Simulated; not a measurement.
# Redistribution: C4H9FO + C4H9F → C4H10O + C4H8F2

Gas-phase species: C4H9FO `CCOCCF`, singlet; C4H9F (1-fluorobutane) `CCCCF`, singlet; C4H10O `CCOCC`, singlet; C4H8F2 `CCC(F)CF`, singlet. The partners trade F for H; both sit on C, so the bond types are kept.

Shapes, held fixed at every level: PBE0-D4/def2-TZVP. Flexible molecules stand in one conformer, not always the lowest. Programs: an electronic-structure code. The zero-point and thermal change to 298 K, harmonic and unscaled (PBE0-D4/def2-TZVP), is -1.8 kJ/mol.

```json
{"level": "HF/def2-SVP", "kind": "Hartree–Fock", "ΔH(298 K) (kJ/mol)": "-2.8", "less CCSD(T)/CBS estimate": "+9.4"}
{"level": "SPW92/def2-TZVPP", "kind": "LDA", "ΔH(298 K) (kJ/mol)": "-19.4", "less CCSD(T)/CBS estimate": "-7.2"}
{"level": "PBE-D4/def2-TZVPP", "kind": "GGA", "ΔH(298 K) (kJ/mol)": "-14.5", "less CCSD(T)/CBS estimate": "-2.3"}
{"level": "r2SCAN-D4/def2-TZVPP", "kind": "meta-GGA", "ΔH(298 K) (kJ/mol)": "-15.8", "less CCSD(T)/CBS estimate": "-3.6"}
{"level": "BHLYP-D4/def2-TZVPP", "kind": "global hybrid", "ΔH(298 K) (kJ/mol)": "-10.8", "less CCSD(T)/CBS estimate": "+1.4"}
{"level": "wB97M-V/def2-TZVPP", "kind": "range-separated hybrid", "ΔH(298 K) (kJ/mol)": "-14.0", "less CCSD(T)/CBS estimate": "-1.8"}
{"level": "CCSD/def2-SVP", "kind": "coupled cluster or CI", "ΔH(298 K) (kJ/mol)": "-9.3", "less CCSD(T)/CBS estimate": "+2.9"}
{"level": "CCSD(T)/CBS estimate", "kind": "coupled cluster or CI", "ΔH(298 K) (kJ/mol)": "-12.2", "less CCSD(T)/CBS estimate": "0.0"}
```

The highest level, CCSD(T)/CBS estimate, gives ΔH(298 K) = -12.2 kJ/mol; the levels span -19.4 to -2.8. The column of differences is taken from that level and isn't an error. No measured value is set beside it here. The CBS estimate extrapolates MP2 from def2-TZVPP and def2-QZVPP and adds CCSD(T) − MP2 in the triple-zeta set, cores frozen.

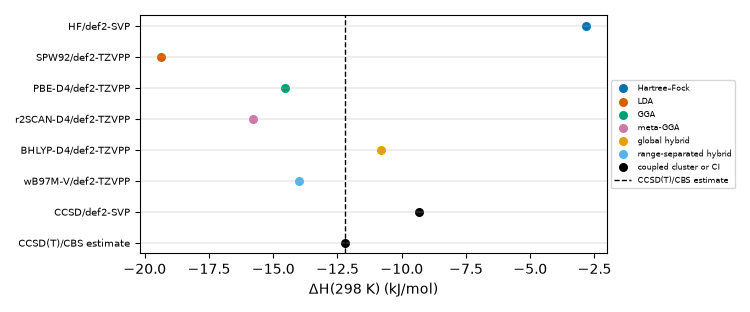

The values of the table, level by level.

Run times: 36 timed runs behind this (inputs of 14 to 15 atoms) took 0.85 s to 6.7 min of wall time each (median 6 s), on 4 to 8 threads of Arm Neoverse V1 or Intel Xeon 6975P-C. For example: PBE-D4/def2-TZVPP single point (4 runs), 1.6 to 3.1 s each; r2SCAN-D4/def2-TZVPP single point (4 runs), 2.6 to 6 s each; MP2/def2-QZVPP single point (4 runs), 19 to 45 s each; CCSD(T)/def2-TZVPP single point (4 runs), 2.9 to 6.7 min each. Each time covers all that its run computed. The hosts were shared, and the program was a development build.
